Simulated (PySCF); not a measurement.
The calculation's input:

```
{"job": {"kind": "uv", "xc": "CAM-B3LYP", "basis": "def2-SVPD", "dynamic": true, "nstates": 6, "ntriplets": 0}, "charge": 0, "multiplicity": 1}
C     -2.117196    -0.039140     0.037150
O     -0.967413    -0.621223    -0.554319
C     -0.099466     0.238881    -1.083963
F     -0.594043     0.996250    -2.062955
C      1.183402     0.326967    -0.716860
C      1.836764    -0.441504     0.367377
F      1.988379     1.153790    -1.397390
H     -2.725422    -0.864384     0.426606
H     -1.833057     0.631661     0.866024
H     -2.701817     0.525971    -0.704353
H      2.305890     0.240340     1.095009
H      1.104428    -1.071776     0.885920
H      2.632268    -1.087809    -0.038444
```

Run with:

```sh
OMP_NUM_THREADS=1 python probes_run.py task.json out
```

Geometry: PBE0-D3(BJ)/def2-SVP.

The calculation used PySCF 2.14.0, CAM-B3LYP/def2-SVPD, SCF density, gas phase.

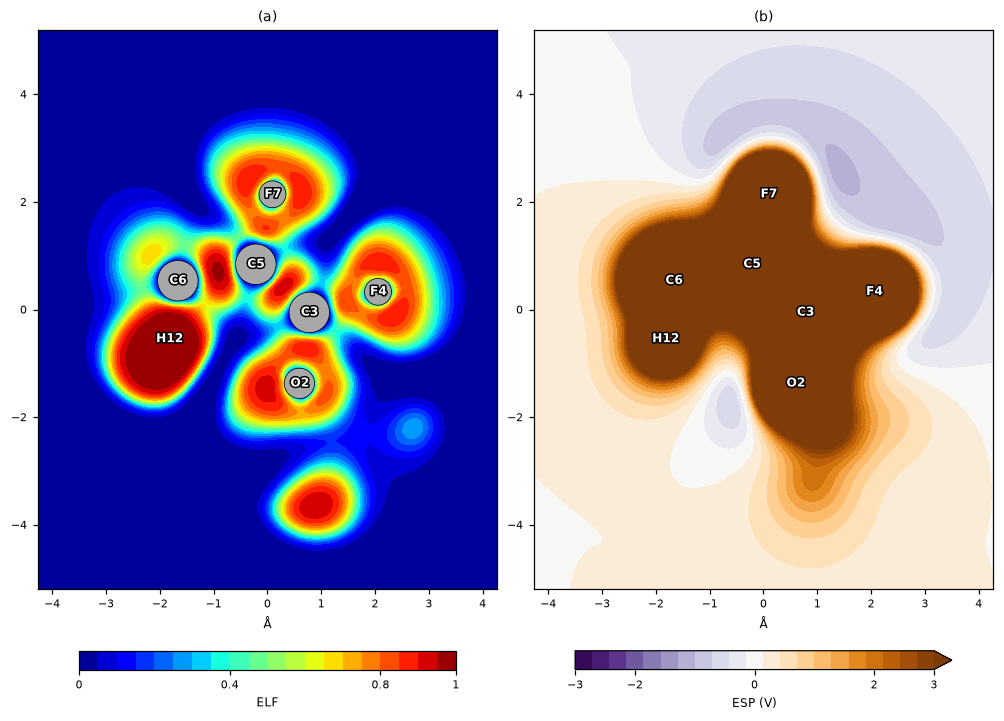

C4H6F2O (SMILES CO/C(F)=C(\C)F). (a) electron localisation function; (b) molecular electrostatic potential on the plane of atoms F4, C3 and C5. Grey discs cover the atomic cores in the ELF map.

**Read the bonding off the picture.**

Atoms in the plane: O, C, F and H.
C–O (1.33 Å): the ELF peaks at about 0.90 between the atoms: a shared but strongly polarised pair.
C–F (1.33 Å): the ELF peaks at about 0.85 between the atoms: a shared but strongly polarised pair.
C–C (1.34 Å): the ELF peaks at about 0.95 between the atoms; a multiple bond.
C–H (1.10 Å): the ELF climbs to about 1 towards the hydrogen, as it does in any bond to H; a covalent bond by its length.
C–C (1.48 Å): the ELF peaks at about 0.95 between the atoms, as expected for localised, covalent bonding.
The ELF also peaks beside O2, F4 and F7, away from the bonds: lone-pair regions.
Outside the dense part of the molecule the potential is most negative (−1.1 V) near F7.

The TDDFT CAM-B3LYP/def2-SVPD run behind this (13 atoms in its input) took 89 s on one thread of Intel Xeon at 2.5 GHz, with a peak memory of 0.92 GiB. The host was shared with other jobs, which can slow a run.
